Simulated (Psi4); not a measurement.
Property calculation of CHO (charge +1)

The run: property calculation of CHO, charge +1. Method and program: HF/def2-QZVP, RHF, dispersion D3(BJ) (Psi4 1.11).

The geometry comes from this level: GFN2-xTB (4 decimals).

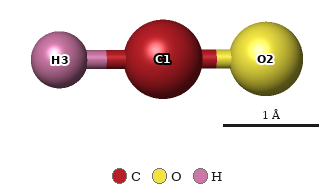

Fig. 1: The structure as given in the input (ball-and-stick view, seen on its broad side; atoms are numbered from 1 in the order of the input). Bond lengths as drawn: C–H 1.10 Å and C–O 1.09 Å.

Input (run.py)
```python
import psi4
from rdkit import Chem

psi4.set_memory(1600000000)
psi4.set_num_threads(1)
psi4.set_output_file('run.log', False)

rd = Chem.SDMolSupplier('cho.sdf', removeHs=False, sanitize=False)[0]
xyz = rd.GetConformer().GetPositions()
atoms = '\n'.join(f'{a.GetSymbol()} {x:.4f} {y:.4f} {z:.4f}' for a, (x, y, z) in zip(rd.GetAtoms(), xyz))
m = psi4.geometry('1 1\n' + atoms + '\nno_reorient\nno_com')

psi4.set_options(dict(basis='def2-QZVP', reference='rhf', d_convergence=0.001, maxiter=60))

e, wfn = psi4.energy('hf-d3bj2b', return_wfn=True)
psi4.oeprop(wfn, 'MAYER_INDICES', 'LOWDIN_CHARGES', 'ESP_AT_NUCLEI', 'MBIS_CHARGES', 'NO_OCCUPATIONS', title='HF-D3BJ2B')
print(f'total energy {e:.8f} hartree = {e * 27.211386:.5f} eV')
```

File cho.sdf
```

     RDKit          3D

  3  2  0  0  0  0  0  0  0  0999 V2000
    0.0007    0.0024    0.0008 C   0  0  0  0  0  0  0  0  0  0  0  0
    0.1642    1.0607    0.2071 O   0  0  0  0  0  0  0  0  0  0  0  0
   -0.1649   -1.0631   -0.2079 H   0  0  0  0  0  0  0  0  0  0  0  0
  2  1  3  0
  3  1  1  0
M  CHG  1   2   1
M  END
$$$$
```

Hardware: 1 thread of AMD EPYC (Zen 5), 64 GiB of memory available, shared host.

Launch command:
```bash
python run.py
```

The program's output
```
h
    h
    h

    -----------------------------------------------------------------------

    Memory:     1.5 GiB
    Threads:    1
                ecpint, einsums, f̶o̶r̶t̶e̶, gauxc, gcp, g̶d̶m̶a̶, geometric, g̶p̶u̶_̶d̶f̶c̶c̶,
                i̶n̶t̶e̶g̶r̶a̶t̶o̶r̶x̶x̶, i̶p̶i̶, libefp, m̶d̶i̶, m̶p̶2̶d̶, m̶r̶c̶c̶, ooo,
                o̶p̶e̶n̶f̶e̶r̶m̶i̶o̶n̶p̶s̶i̶4̶, pcmsolver, p̶s̶i̶4̶f̶o̶c̶k̶c̶i̶, p̶s̶i̶x̶a̶s̶,
                p̶y̶e̶i̶n̶s̶u̶m̶s̶, r̶e̶s̶p̶, s̶i̶m̶i̶n̶t̶, s̶n̶s̶m̶p̶2̶,
                v̶2̶r̶d̶m̶_̶c̶a̶s̶s̶c̶f̶

   => Loading Basis Set <=

    Name: DEF2-QZVP
    Role: ORBITAL
    Keyword: BASIS

   => HF-D3(BJ): Empirical Dispersion <=

        s6 =       1.000000
        s8 =       0.917100
        a1 =       0.338500
        a2 =       2.883000

         ---------------------------------------------------------
                                   SCF
                              RHF Reference
                        1 Threads,   1525 MiB Core
         ---------------------------------------------------------

  ==> Geometry <==

    Molecular point group: c1
    Full point group: C1

    Geometry (in Angstrom), charge = 1, multiplicity = 1:

       Center              X                  Y                   Z               Mass
    ------------   -----------------  -----------------  -----------------  -----------------
         C            0.000700000000     0.002400000000     0.000800000000    12.000000000000
         O            0.164200000000     1.060700000000     0.207100000000    15.994914619570
         H           -0.164900000000    -1.063100000000    -0.207900000000     1.007825032230

  Running in c1 symmetry.

  Rotational constants: A = 6348092.83055  B =      0.82949  C =      0.82949 [cm^-1]
  Rotational constants: A = 190311035328.30530  B =  24867.36893  C =  24867.36568 [MHz]
  Nuclear repulsion =   28.116512488861847

  Charge       = 1
  Multiplicity = 1
  Electrons    = 14
  Nalpha       = 7
  Nbeta        = 7

  ==> Algorithm <==

  SCF Algorithm Type is DF.
  DIIS enabled.
  MOM disabled.
  Fractional occupation disabled.
  Guess Type is SAD.
  Energy threshold   = 1.00e-06
  Density threshold  = 1.00e-03
  Integral threshold = 1.00e-12

  ==> Primary Basis <==

  Basis Set: DEF2-QZVP
    Blend: DEF2-QZVP
    Number of shells: 44
    Number of basis functions: 144
    Number of Cartesian functions: 179
    Spherical Harmonics?: true
    Max angular momentum: 4

   => Loading Basis Set <=

    Name: (DEF2-QZVP AUX)
    Role: JKFIT
    Keyword: DF_BASIS_SCF

  ==> Integral Setup <==

  DFHelper Memory: AOs need 0.031 GiB; user supplied 1.118 GiB.
  SCF_SUBTYPE=INCORE selected. In-core MEM_DF algorithm will be used.
  Using in-core AOs.

  ==> MemDFJK: Density-Fitted J/K Matrices <==

    J tasked:                   Yes
    K tasked:                   Yes
    wK tasked:                   No
    Memory [MiB]:              1144
    Algorithm:                 Core
    Schwarz Cutoff:           1E-12
    Mask sparsity (%):       0.2411
    Fitting Condition:        1E-10

   => Auxiliary Basis Set <=

  Basis Set: (DEF2-QZVP AUX)
    Blend: DEF2-UNIVERSAL-JKFIT
    Number of shells: 56
    Number of basis functions: 170
    Number of Cartesian functions: 202
    Spherical Harmonics?: true
    Max angular momentum: 4

  Minimum eigenvalue in the overlap matrix is 1.0693054659E-04.
  Reciprocal condition number of the overlap matrix is 1.6829415555E-05.
    Using symmetric orthogonalization.

  ==> Pre-Iterations <==

  SCF Guess: Superposition of Atomic Densities via on-the-fly atomic UHF (no occupation information).

   -------------------------
    Irrep   Nso     Nmo
   -------------------------
     A        144     144
   -------------------------
    Total     144     144
   -------------------------

  ==> Iterations <==

                           Total Energy        Delta E     RMS |[F,P]|

   @DF-RHF iter SAD:  -112.64435761882297   -1.12644e+02   0.00000e+00
   @DF-RHF iter   1:  -112.96736229560460   -3.23005e-01   2.46246e-03 DIIS/ADIIS
   @DF-RHF iter   2:  -113.00110259198404   -3.37403e-02   2.04183e-03 DIIS/ADIIS
   @DF-RHF iter   3:  -113.02982893735560   -2.87263e-02   2.57610e-04 DIIS/ADIIS
   @DF-RHF iter   4:  -113.03035346792636   -5.24531e-04   4.19458e-05 DIIS
   @DF-RHF iter   5:  -113.03037099045955   -1.75225e-05   6.12303e-06 DIIS
   @DF-RHF iter   6:  -113.03037160504425   -6.14585e-07   1.31988e-06 DIIS
  Energy and wave function converged.

  ==> Post-Iterations <==

    Orbital Energies [Eh]
    ---------------------

    Doubly Occupied:

       1A    -21.029026     2A    -11.755025     3A     -1.888664
       4A     -1.195748     5A     -1.091861     6A     -0.988784
       7A     -0.988784

    Virtual:

       8A     -0.196046     9A     -0.196046    10A     -0.119465
      11A     -0.080860    12A     -0.005530    13A     -0.005529
      14A      0.058204    15A      0.168390    16A      0.202979
      17A      0.208295    18A      0.208297    19A      0.299849
      20A      0.299849    21A      0.381302    22A      0.391245
      23A      0.391247    24A      0.588987    25A      0.588987
      26A      0.622584    27A      0.702505    28A      0.796721
      29A      0.796721    30A      0.818642    31A      1.013459
      32A      1.013459    33A      1.041354    34A      1.130144
      35A      1.276996    36A      1.276996    37A      1.331759
      38A      1.422339    39A      1.422340    40A      1.531040
      41A      1.531040    42A      1.616853    43A      1.616853
      44A      1.722927    45A      1.740644    46A      1.740644
      47A      1.836787    48A      1.836787    49A      2.073522
      50A      2.103453    51A      2.103456    52A      2.121019
      53A      2.339927    54A      2.339927    55A      2.422222
      56A      2.510386    57A      2.510386    58A      2.873172
      59A      2.873173    60A      2.972035    61A      3.130391
      62A      3.130391    63A      3.378519    64A      3.668740
      65A      3.668741    66A      3.689388    67A      3.689388
      68A      3.819377    69A      3.958706    70A      3.958706
      71A      4.186233    72A      4.186236    73A      4.263931
      74A      4.452483    75A      4.452485    76A      4.489682
      77A      4.692336    78A      4.692336    79A      4.783779
      80A      4.783779    81A      5.254588    82A      5.347289
      83A      5.347289    84A      5.372122    85A      5.403913
      86A      5.403918    87A      5.768148    88A      5.768151
      89A      5.805290    90A      5.805290    91A      5.823829
      92A      5.823829    93A      6.004774    94A      6.004774
      95A      6.017486    96A      6.190969    97A      6.190969
      98A      6.258953    99A      6.450417   100A      6.450417
     101A      7.430762   102A      7.430762   103A      7.461548
     104A      7.461548   105A      7.485869   106A      7.673387
     107A      7.805997   108A      7.805999   109A      8.037680
     110A      8.037680   111A      8.334637   112A      8.968327
     113A      8.968327   114A      8.981453   115A      8.981456
     116A      9.341330   117A      9.341330   118A      9.981221
     119A     10.297225   120A     10.328990   121A     10.329031
     122A     10.564813   123A     10.564813   124A     10.698275
     125A     10.698276   126A     10.851833   127A     11.150614
     128A     11.150614   129A     11.567731   130A     11.567731
     131A     12.172381   132A     12.436597   133A     12.436602
     134A     12.442460   135A     12.442460   136A     12.624577
     137A     14.086258   138A     14.569633   139A     14.569636
     140A     15.550867   141A     30.425121   142A     49.278931
     143A    151.100363   144A    256.468039

    Final Occupation by Irrep:
              A
    DOCC [     7 ]
    NA   [     7 ]
    NB   [     7 ]

  @DF-RHF Final Energy:  -113.03037160504425

   => Energetics <=

    Nuclear Repulsion Energy =             28.1165124888618472
    One-Electron Energy =                -204.4015912941551676
    Two-Electron Energy =                  63.2628500609332178
    Total Energy =                       -113.0303716050442517

Computation Completed

Properties will be evaluated at   0.000000,   0.000000,   0.000000 [a0]

Properties computed using the SCF density matrix

 Multipole Moments:

 ------------------------------------------------------------------------------------
     Multipole            Electronic (a.u.)      Nuclear  (a.u.)        Total (a.u.)
 ------------------------------------------------------------------------------------

 L = 1.  Multiply by 2.5417464519 to convert [e a0] to [Debye]
 Dipole X            :         -2.2784838            2.1786653           -0.0998185
 Dipole Y            :        -14.7006702           14.0537042           -0.6469660
 Dipole Z            :         -2.8730770            2.7470949           -0.1259821
 Magnitude           :                                                    0.6666335

 ------------------------------------------------------------------------------------

	total time  =          2 seconds =       0.03 minutes

Properties will be evaluated at   0.000000,   0.000000,   0.000000 [a0]

Properties computed using the HF-D3BJ2B density matrix

 Electrostatic potentials at the nuclear coordinates:
 ---------------------------------------------
   Center     Electrostatic Potential (a.u.)
 ---------------------------------------------
    1  C           -14.233800877952
    2  O           -21.886840011467
    3  H            -0.573813440865
 ---------------------------------------------
  Lowdin Charges: (a.u.)
   Center  Symbol    Alpha    Beta     Spin     Total
       1     C     2.83725  2.83725  0.00000  0.32550
       2     O     3.66404  3.66404  0.00000  0.67191
       3     H     0.49871  0.49871  0.00000  0.00259

  Total alpha =  7.00000, Total beta =  7.00000, Total charge =  1.00000
  ==> Computing MBIS Charges <==

  Electron Count from Grid (Expected Number): 14.00000 (14.00000)
  Difference: -0.00000

  MBIS Charges: (a.u.)
   Center  Symbol  Z      Pop.       Charge
      1       C    6    5.218980    0.781020
      2       O    8    8.095163   -0.095163
      3       H    1    0.685856    0.314144

  MBIS Dipoles: [e a0]
   Center  Symbol  Z        X           Y           Z
      1       C    6    0.010037    0.063267    0.012598
      2       O    8    0.034588    0.224009    0.043648
      3       H    1   -0.018056   -0.115930   -0.022746

  MBIS Quadrupoles: [e a0^2]
   Center  Symbol  Z      XX        XY        XZ        YY        YZ        ZZ
      1       C    6   -2.6707   -0.0726   -0.0142   -3.1283   -0.0916   -2.6773
      2       O    8   -3.5017   -0.0229   -0.0045   -3.6460   -0.0289   -3.5038
      3       H    1   -0.3346    0.0037    0.0007   -0.3111    0.0047   -0.3343

  MBIS Octupoles: [e a0^3]
   Center  Symbol  Z      XXX       XXY       XXZ       XYY       XYZ       XZZ       YYY       YYZ       YZZ       ZZZ
      1       C    6   -0.0134   -0.0279   -0.0053    0.0175    0.0043   -0.0038    0.0507    0.0221   -0.0258   -0.0167
      2       O    8    0.0904    0.1933    0.0376    0.0107   -0.0038    0.0295    0.4616    0.0135    0.1915    0.1137
      3       H    1   -0.0216   -0.0460   -0.0090   -0.0049    0.0005   -0.0071   -0.1240   -0.0061   -0.0458   -0.0272

  MBIS Radial Moments:
   Center  Symbol  Z      [a0^2]      [a0^3]      [a0^4]
      1       C    6    8.476361   17.521203   42.918205
      2       O    8   10.651594   18.813757   39.602939
      3       H    1    0.979920    1.611762    3.142775

  MBIS Valence Widths: [a0]
   Center  Symbol  Z     Width
      1       C    6    0.448660
      2       O    8    0.373576
      3       H    1    0.352928

  MBIS Valence Charges: (a.u.)
   Center  Symbol  Z     Charge
      1       C    6   -3.601436
      2       O    8   -6.522798
      3       H    1   -0.685856

  Mayer Bond Indices:

  Irrep: 1 Size: 3 x 3

                 1                   2                   3

    1     0.00000000000000     2.72413095629466     0.85923871773620
    2     2.72413095629466     0.00000000000000     0.02128412725104
    3     0.85923871773620     0.02128412725104     0.00000000000000

  Atomic Valences:

 #  #
 Irrep: 1
      1:    3.583369674030866
      2:    2.745415083545703
      3:    0.880522844987241

  Natural Orbital Occupations:

  Total Occupations:
  HONO-2 :    5  A    2.000
  HONO-1 :    6  A    2.000
  HONO-0 :    7  A    2.000
  LUNO+0 :    8  A    0.000
  LUNO+1 :    9  A    0.000
  LUNO+2 :   10  A    0.000
  LUNO+3 :   11  A    0.000
```

Standard output
```
total energy -113.03037161 hartree = -3075.71307 eV
```

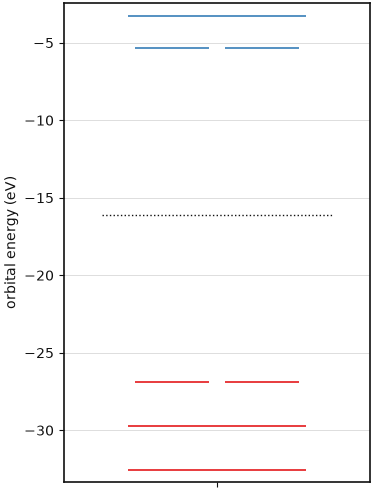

Fig. 2: Orbital energies near the frontier; the dotted line parts filled from empty levels, and levels within 0.02 eV of each other stand side by side. Highest filled −26.91 eV, lowest empty −5.33 eV, 21.58 eV apart.

Results in brief

- outcome: converged
- total energy: −113.030372 hartree
- dispersion energy: −0.008143 hartree
- basis functions: 144
- HOMO: −26.91 eV
- LUMO: −5.33 eV
- wall time: 3.9 s
- peak memory: 0.28 GiB

Notes

Settings chosen away from the usual ones: d_convergence set to 0.001. These settings are looser than, or depart from, a standard set-up, so the numbers are not reference values for this system.
